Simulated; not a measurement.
# I(V) of Ag(111) / 4.5 Å / 5 layers Al(111) / 5.5 Å / Ag(111)

How does Ag(111) / 4.5 Å / 5 layers Al(111) / 5.5 Å / Ag(111) conduct as the bias rises, and where does the voltage fall?

Calculated with an electronic-structure code; plane-wave DFT, PBE, PAW files; density and current solved under bias between two reservoirs (Landauer), atoms on ideal sites; PAW set soft_1.

## (1) The structure

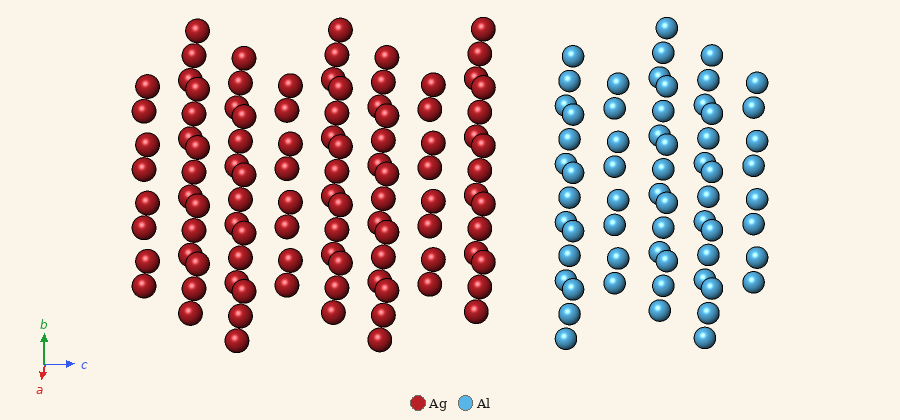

The cell as given, in part (silver red, aluminium blue). Drawn is a stretch of 30 Å of the 66 Å that the atoms span along c, seen along the normal of the bc plane, with neighbouring cells across it.

The cell holds 27 atoms: 22 Ag and 5 Al. Its edges and angles: a = 2.889 Å, b = 2.889 Å, c = 80.358 Å, α = 90.0°, β = 90.0°, γ = 120.0°. It derives from Ag and Al. Regions: left lead, 11 atoms (11 Ag); right lead, 11 atoms (11 Ag); film, 5 atoms (5 Al). Vacuum lies along c.

## (2) With a voltage probe of 50 meV

The density is solved on a 8×8 mesh with one point along the slab's normal, since vacuum closes the cell; the transmission takes a finer 14×14 mesh, because tunnelling weighs small parts of the zone. The current is taken at 300 K, and the energy step of 0.036 eV resolves that Fermi function; the density is filled with the wider smearing of 0.1 eV, which the coarser mesh needs. The outer part of each lead acts as a reservoir. The middle film gets a voltage probe: a level width of 0.05 eV and a Fermi level of its own, at which no net current enters it.

input.yaml reads:

```yaml
crystal:
  lattice:
    - [2.8893797293, 0.0, 0.0]
    - [-1.4446898646, 2.5022762467, 0.0]
    - [0.0, 0.0, 80.3576531888]
  atoms:
    - { symbol: Ag, position: [0.0, 0.0, 0.0871105579] }
    - { symbol: Ag, position: [0.3333333333, 0.6666666667, 0.1164689149] }
    - { symbol: Ag, position: [0.6666666667, 0.3333333333, 0.1458272719] }
    - { symbol: Ag, position: [0.0, 0.0, 0.1751856289] }
    - { symbol: Ag, position: [0.3333333333, 0.6666666667, 0.2045439859] }
    - { symbol: Ag, position: [0.6666666667, 0.3333333333, 0.2339023429] }
    - { symbol: Ag, position: [0.0, 0.0, 0.2632606999] }
    - { symbol: Ag, position: [0.3333333333, 0.6666666667, 0.2926190569] }
    - { symbol: Ag, position: [0.6666666667, 0.3333333333, 0.3219774139] }
    - { symbol: Ag, position: [0.0, 0.0, 0.3513357709] }
    - { symbol: Ag, position: [0.3333333333, 0.6666666667, 0.3806941279] }
    - { symbol: Al, position: [0.6666666667, 0.3333333333, 0.4366937722] }
    - { symbol: Al, position: [0.0, 0.0, 0.4652357948] }
    - { symbol: Al, position: [0.3333333333, 0.6666666667, 0.4937778173] }
    - { symbol: Al, position: [0.6666666667, 0.3333333333, 0.5223198398] }
    - { symbol: Al, position: [0.0, 0.0, 0.5508618623] }
    - { symbol: Ag, position: [0.0, 0.0, 0.6193058721] }
    - { symbol: Ag, position: [0.3333333333, 0.6666666667, 0.6486642291] }
    - { symbol: Ag, position: [0.6666666667, 0.3333333333, 0.6780225861] }
    - { symbol: Ag, position: [0.0, 0.0, 0.7073809431] }
    - { symbol: Ag, position: [0.3333333333, 0.6666666667, 0.7367393001] }
    - { symbol: Ag, position: [0.6666666667, 0.3333333333, 0.7660976571] }
    - { symbol: Ag, position: [0.0, 0.0, 0.7954560141] }
    - { symbol: Ag, position: [0.3333333333, 0.6666666667, 0.8248143711] }
    - { symbol: Ag, position: [0.6666666667, 0.3333333333, 0.8541727281] }
    - { symbol: Ag, position: [0.0, 0.0, 0.8835310851] }
    - { symbol: Ag, position: [0.3333333333, 0.6666666667, 0.9128894421] }
kpoints:
  mp_grid: { grid: [8, 8, 1] }
hamiltonian:
  xc: pbe
  pseudopotentials: { kind: paw, paw: { folder: soft_1 } }
scf:
  occupations: { method: fermi_dirac, width: 0.1 }
  max_iter: 80
output:
  current_voltage:
    leads: [[4, 5], [20, 21]]
    bias: [0.5]
    kmesh: [14, 14]
    de: 0.036
    electrode_ends: [10, 16]
    voltage_probe: { sites: [11, 15], broadening: 0.05 }
  write_potential: true
  write_density: true
  volumetric_format: npy
```

Run with:

```sh
dft run input.yaml --threads 4 --pin off --max-ram 15360MiB --backend cpu --events-out ev --progress --plain --runs-dir out
```

Numbers of over 12 decimals in the logs are rounded to 6 here.

Log:

```text
Engine: dft, x86_64-unknown-linux-gnu
Pseudopotentials: kind: paw
Pseudopotential: Ag, paw, valence charge 19, recommended cutoff 420 eV (normal), soft_1/Ag.paw
Pseudopotential: Al, paw, valence charge 3, recommended cutoff 420 eV (normal), soft_1/Al.paw
Functional definition: PBE
  parameter kappa = 0.804
  parameter beta = 0.066725
  exchange = pbe_x(kappa = kappa, mu = beta*pi^2/3)
  correlation = pbe_c(beta = beta)
Crystal: 27 atoms, lattice volume = 580.988 Å³
Basis set: ecut = 420 eV, 11345 PW (Γ)
Bands: 260, of which v1, the nominal top of the filled ones, is band 217 counted from 1 (216 counted from 0)
Symmetry: 6 space group operations
Space group: P3m1 (ITA 156), of the structure as read, at distance tolerance 8.3e-5 Å
k-points: 10 of 64 (time reversal used)
Non-local potential: Ag, projectors of the file, l = 0: 3, l = 1: 2, l = 2: 2, l = 3: 1
Non-local potential: Al, projectors of the file, l = 0: 2, l = 1: 2, l = 2: 1
PAW form: soft (Blöchl's): semilocal exchange-correlation on the pseudo side does not see the compensation charge
PAW one-centre angular grid: Ag, 590 points (default); XC on 64 Gauss nodes
PAW one-centre angular grid: Al, 110 points (default); XC on 64 Gauss nodes
Initial wavefunctions: pseudopotential atomic-orbital guess
Functional: x = pbe(κ = 0.804, μ = 0.219515), c = pbe(β = 0.066725)
SCF iter   1: F=—  HF=-169687.817913 eV  |F-HF|=—  |Δ(HF+E_count)|=         —  Δρ=6.47e-2  dr2=9.87e2  ethr=3.10e-3  ⟨swp⟩=6.6  Hψ=10359  notcnv=0  defer=107
preconditioner: auto → LDOS  [metal: Δε(μ)=0.008 eV  Ē_g=8.311 eV  σ=0.100 eV  W_gap=0.02  n_scr=168 (ndim 8)  ℏωp=24.7 eV  f_vac=0.188  D(μ)=12.64/eV (n_scr^D=50)  β→1.0]
SCF iter   2: F=—  HF=-169685.010624 eV  |F-HF|=—  |Δ(HF+E_count)|=    2.81e0  Δρ=6.70e-2  dr2=1.38e2  ethr=3.10e-3  ⟨swp⟩=2.4  Hψ=5503  notcnv=0  defer=236
SCF iter   3: F=—  HF=-169678.752244 eV  |F-HF|=—  |Δ(HF+E_count)|=    6.26e0  Δρ=1.26e-2  dr2=2.75e1  ethr=3.10e-3  ⟨swp⟩=2.0  Hψ=5089  notcnv=0  defer=242
SCF iter   4: F=—  HF=-169678.555419 eV  |F-HF|=—  |Δ(HF+E_count)|=   1.97e-1  Δρ=3.08e-3  dr2=2.25e0  ethr=3.10e-3  ⟨swp⟩=1.1  Hψ=2930  notcnv=0  defer=240
SCF iter   5: F=—  HF=-169678.557760 eV  |F-HF|=—  |Δ(HF+E_count)|=   2.34e-3  Δρ=1.37e-3  dr2=5.90e-2  ethr=5.21e-4  ⟨swp⟩=1.4  Hψ=2437  notcnv=0  defer=241
SCF iter   6: F=—  HF=-169678.557851 eV  |F-HF|=—  |Δ(HF+E_count)|=   9.10e-5  Δρ=4.74e-4  dr2=4.87e-2  ethr=1.36e-5  ⟨swp⟩=1.8  Hψ=3006  notcnv=0  defer=241
SCF iter   7: F=—  HF=-169678.558091 eV  |F-HF|=—  |Δ(HF+E_count)|=   2.40e-4  Δρ=1.26e-4  dr2=1.32e-3  ethr=1.12e-5  ⟨swp⟩=1.3  Hψ=2356  notcnv=0  defer=241
SCF iter   8: F=—  HF=-169678.558063 eV  |F-HF|=—  |Δ(HF+E_count)|=   2.78e-5  Δρ=3.63e-5  dr2=9.42e-5  ethr=3.05e-7  ⟨swp⟩=2.0  Hψ=3369  notcnv=0  defer=241
SCF iter   9: F=—  HF=-169678.558550 eV  |F-HF|=—  |Δ(HF+E_count)|=   4.86e-4  Δρ=1.46e-5  dr2=1.49e-5  ethr=2.18e-8  ⟨swp⟩=1.4  Hψ=2921  notcnv=0  defer=241
SCF iter  10: F=—  HF=-169678.558550 eV  |F-HF|=—  |Δ(HF+E_count)|=   2.32e-7  Δρ=3.84e-6  dr2=1.49e-7  ethr=3.44e-9  ⟨swp⟩=1.5  Hψ=2625  notcnv=0  defer=241
SCF iter  11: F=-169678.558550 eV  HF=-169678.558550 eV  |F-HF|=2.92e-8  |Δ(HF+E_count)|=   5.92e-8  Δρ=2.42e-6  dr2=3.74e-8  ethr=2.31e-11  ⟨swp⟩=13.0  Hψ=10836  notcnv=0
SCF 1 converged in 11 iterations: F = -169678.558550 eV  dr2 = 3.74e-8
  greatest PAW one-centre occupation: 1.001 electrons in one spin orbital (limit 2), on the Ag atom at site 8 (counted from 0), in its partial waves of l = 0
bias +0 V, iteration  1: dr2 8.48e-2 eV, mean Fermi level 11.3435 eV
bias +0 V, iteration  2: dr2 3.06e-3 eV, mean Fermi level 11.3420 eV
bias +0 V, iteration  3: dr2 7.44e-4 eV, mean Fermi level 11.3445 eV
bias +0 V, iteration  4: dr2 2.17e-5 eV, mean Fermi level 11.3442 eV
bias +0 V, iteration  5: dr2 1.24e-6 eV, mean Fermi level 11.3444 eV
bias +0 V, iteration  6: dr2 1.04e-7 eV, mean Fermi level 11.3444 eV
bias +0 V, iteration  7: dr2 1.22e-8 eV, mean Fermi level 11.3445 eV
transmission: 114 of 1104 steps passed
transmission: 222 of 1104 steps passed
[...]
transmission: 1104 of 1104 steps passed
bias +0.5 V, iteration  1: dr2 1.62e2 eV, mean Fermi level 11.3135 eV
bias +0.5 V, iteration  2: dr2 1.31e1 eV, mean Fermi level 11.3058 eV
bias +0.5 V, iteration  3: dr2 8.34e-1 eV, mean Fermi level 11.3112 eV
bias +0.5 V, iteration  4: dr2 2.70e-2 eV, mean Fermi level 11.3116 eV
bias +0.5 V, iteration  5: dr2 1.04e-4 eV, mean Fermi level 11.3116 eV
bias +0.5 V, iteration  6: dr2 6.29e-5 eV, mean Fermi level 11.3115 eV
bias +0.5 V, iteration  7: dr2 1.51e-5 eV, mean Fermi level 11.3115 eV
bias +0.5 V, iteration  8: dr2 1.57e-6 eV, mean Fermi level 11.3115 eV
bias +0.5 V, iteration  9: dr2 1.08e-7 eV, mean Fermi level 11.3115 eV
bias +0.5 V, iteration 10: dr2 4.63e-9 eV, mean Fermi level 11.3115 eV
transmission: 114 of 1104 steps passed
transmission: 222 of 1104 steps passed
[...]
transmission: 1104 of 1104 steps passed
bias +0.5 V, iteration  1: dr2 6.22e-2 eV, mean Fermi level 11.3159 eV
bias +0.5 V, iteration  2: dr2 1.16e-3 eV, mean Fermi level 11.3138 eV
bias +0.5 V, iteration  3: dr2 1.08e-4 eV, mean Fermi level 11.3139 eV
bias +0.5 V, iteration  4: dr2 2.09e-6 eV, mean Fermi level 11.3139 eV
bias +0.5 V, iteration  5: dr2 6.59e-8 eV, mean Fermi level 11.3139 eV
transmission: 114 of 1104 steps passed
transmission: 222 of 1104 steps passed
[...]
transmission: 1104 of 1104 steps passed
bias +0.5 V, iteration  1: dr2 1.83e-2 eV, mean Fermi level 11.3115 eV
bias +0.5 V, iteration  2: dr2 2.88e-4 eV, mean Fermi level 11.3127 eV
bias +0.5 V, iteration  3: dr2 2.23e-5 eV, mean Fermi level 11.3126 eV
bias +0.5 V, iteration  4: dr2 3.58e-6 eV, mean Fermi level 11.3126 eV
bias +0.5 V, iteration  5: dr2 2.11e-7 eV, mean Fermi level 11.3126 eV
bias +0.5 V, iteration  6: dr2 1.13e-8 eV, mean Fermi level 11.3126 eV
transmission: 114 of 1104 steps passed
transmission: 222 of 1104 steps passed
[...]
transmission: 1104 of 1104 steps passed
WARN: The output density's exchange-correlation potential varies sharply where the density is thin. Do not read a vacuum level from v_tot or v_xc, or from such a field of the output density. On a cell that repeats whose density bears no net charge and no dipole along the vacuum's axis use v_es (v_loc + v_h of the components); under efield.dipole_correction with no amplitude use v_es + v_field, which holds any externa [...]
SCF converged after 11 iterations
Free energy (F): -169678.558550 eV
Harris-Foulkes:  -169678.558550 eV  (|F-HF|=2.92e-8)
Internal energy: -169678.213253 eV  (E = F + TS)
E sigma→0 (E₀):  -169678.385902 eV
Entropy (-TS):   -0.345297 eV (-12.789 meV/atom)
Fermi energy:    11.336655 eV
--- Per-component energies (eV) ---
  E_band       = -7531.178825
  E_kinetic    = 10401.497737
  E_local      = -863070.721573  (includes V_loc(G=0)·N_el)
  E_nonlocal   = 748.429681
  E_hartree    = 429992.081948
  E_xc         = -3685.539364
  E_vxc        = -4571.976116  (∫ρ·V_xc dr)
  E_paw        = -89366.905337  (= ΣΔE_a)
  E_vpaw       = -11022.608589  (= ΣTr[D̂ρ^β])
  E_aug_tail   = 0.008200  (compensation charges beyond the density's cutoff)
  E_ewald      = 345302.935455
  E_smearing   = -0.345297  (= −TS)
  E_closure    = -0.000000  (closes the sum)
  Σ components = -169678.558550   (vs F -169678.558550, Δ=0.00e0)
--- Band table (eV; the first three rows and the last of 10) ---
  k-point 0: bands = [... 213 lower, 8.3411, 8.3417, 8.3417, 8.4109, 8.4109, 8.4120, 8.4120, 9.1867, ... 39 higher]
  k-point 1: bands = [... 213 lower, 8.3593, 8.4306, 8.4316, 8.7181, 8.7288, 9.3401, 9.3480, 10.1046, ... 39 higher]
  k-point 2: bands = [... 213 lower, 9.0452, 9.0642, 9.3289, 9.7915, 9.8029, 10.6084, 10.6186, 11.4683, ... 39 higher]
  k-point 9: bands = [... 213 lower, 13.5965, 13.5976, 13.6460, 13.6469, 13.6617, 13.6824, 13.6829, 13.8152, ... 39 higher]
--- Current–voltage curve ---
  leads      : [4, 5] from 7.00 to 30.59 and [20, 21] from 49.77 to 73.36 Å, reservoirs outside 22.01 and 58.34
  electrodes : end at 30.59 and 49.77 Å
  density    : 290 bands, filled at a thermal energy of 1.000e-1 eV; current at 300 K
  bias (V)   current (A)   every other point   every other energy   edges, levels   drop (V)   electrons moved   misfit (meV)   iterations
        +0      0.0000e0            0.0000e0             0.0000e0        0.0000e0     +0.000            0.00e0           44.3   7
      +0.5     1.1965e-6           1.2262e-6            1.1963e-6      1.7258e-13     +0.489           6.46e-3           45.0   21
  At 0 V the conductance is 2.3550e-6 S, 3.2573e13 S/m².
```

Elapsed: 4.4 min, on 4 threads of Intel Xeon Platinum 8559C (Emerald Rapids), shared host; peak memory 3.8 GiB; 16 min of CPU time.

Numbers from this step:

```
free energy                               : -169678.5585 eV
energy at zero smearing                   : -169678.3859 eV
Fermi energy                              : 11.34 eV
conductance at 0 V                        : 3.26e13 S/m²
conductance at 0 V per cell               : 0.03039 G₀
current at 0.5 V                          : 1.20e-6 A
voltage drop at 0.5 V                     : 0.4891 V
cell area                                 : 7.230 Å²
I/V at the lowest positive bias, per cell : 0.03089 G₀
```

Cell area 7.230 Å². Table of current through one cell, I by bias:

```tsv
bias (V)	current through one cell, I (μA)
0.000	0
0.500	1.20
```

Curves for up to five of the biases; the window between the two Fermi levels is ±V/2. Table of transmission per spin, zone mean by energy, zero at the mean Fermi level; read off at these points:

```tsv
energy (eV)	0 V	0.5 V
-0.540	-	0.0133
-0.468	-	0.0149
-0.360	-	0.0200
-0.288	0.0133	0.0211
-0.216	0.0148	0.0182
-0.108	0.0214	0.0141
-0.072	0.0217	0.0147
-0.036	0.0207	0.0162
0.000	0.0189	0.0188
0.036	0.0174	0.0218
0.108	0.0173	0.0242
0.216	0.0142	0.0203
0.288	0.0132	0.0205
0.360	-	0.0189
0.468	-	0.0157
0.540	-	0.0172
```

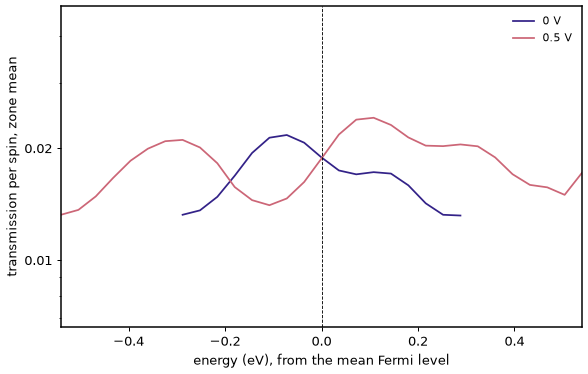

Transmission per spin, zone mean, plotted against energy.

Table of open channels of the leads at 0 V, zone mean by energy, zero at the Fermi level:

```tsv
energy (eV)	channels left	channels right
-0.288	0.842	0.842
-0.252	0.842	0.842
-0.216	0.842	0.842
-0.180	0.842	0.842
-0.144	0.842	0.842
-0.108	0.842	0.842
-0.072	0.842	0.842
-0.036	0.842	0.842
0.000	0.842	0.842
0.036	0.842	0.842
0.072	0.811	0.811
0.108	0.811	0.811
0.144	0.811	0.811
0.180	0.811	0.811
0.216	0.811	0.811
0.252	0.811	0.811
0.288	0.811	0.811
```

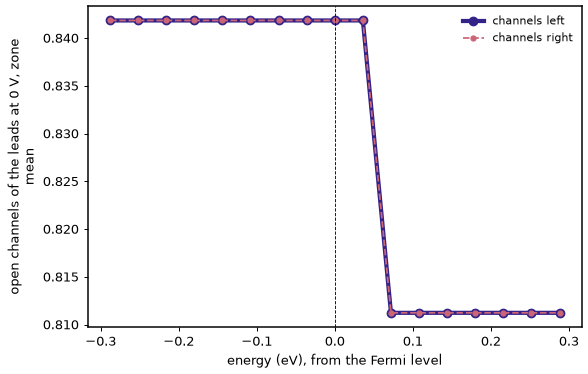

Open channels of the leads at 0 V, zone mean, plotted against energy.

The Hartree potential energy less that at 0 V, planar mean, 0.5 V by z:

```tsv
z (Å)	Hartree potential energy less that at 0 V, planar mean, 0.5 V (eV)
0	-0.0311
5	0.193
10	0.217
15	0.215
20	0.212
25	0.211
30	0.212
35	0.153
40	0.155
45	0.155
50	-0.274
55	-0.275
60	-0.276
65	-0.279
70	-0.280
75	-0.267
80	-0.0477
```

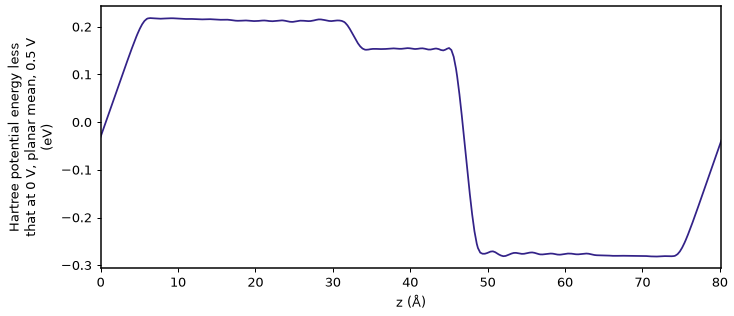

Hartree potential energy less that at 0 V, planar mean, 0.5 V against z.

The biased cycles converged, and the potential of a lead differs from one period to the next by at most 45 meV, within some hundredths of an eV as wanted.

By hand: at 0.5 V the transmission averages 0.0190 per spin between −V/2 and V/2, so I ≈ G0 T V = 7.748×10⁻⁵ S × 0.0190 × 0.5 V = 7.4e-7 A, against 1.2e-6 A from the program's sum. The listed transmission is the coherent part alone; the rest of the current passes by way of the voltage probe.

(Part 1 of 2 ends here.)

[Logs are printed without paths, hosts, clocks, repeated set-up lines and the standing remarks that a program may print on its own settings, such as how far it seeks lower states.]

[Hosts, paths, dates, database ids (printed as entryN), source tags and the programs' standing remarks are cut or masked in the printed files.]
